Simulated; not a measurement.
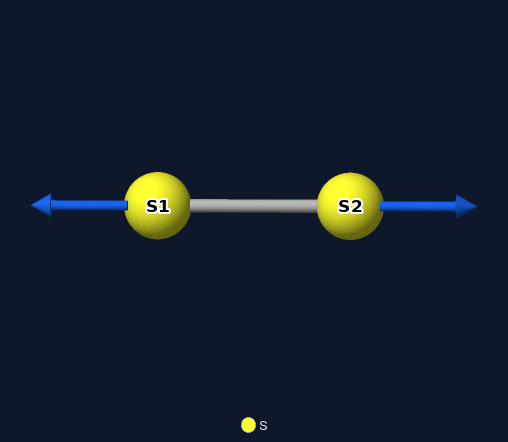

The arrows show one normal mode. The species is neutral and a spin triplet. Harmonic vibrations computed with UKS PBE0-D4/def2-TZVP at a stationary point of the same level.

**What kind of motion is it?**

Mostly S–S stretching.

**At what wavenumber does it lie?**

752 cm⁻¹; it is mode 1 of 1 counted from the lowest.

The PBE0-D4/def2-TZVP vibrational analysis behind this (2 atoms in its input) needed 3.1 s (wall time) on 2 threads of AMD EPYC 7R13. The host was shared, and the program was a development build.
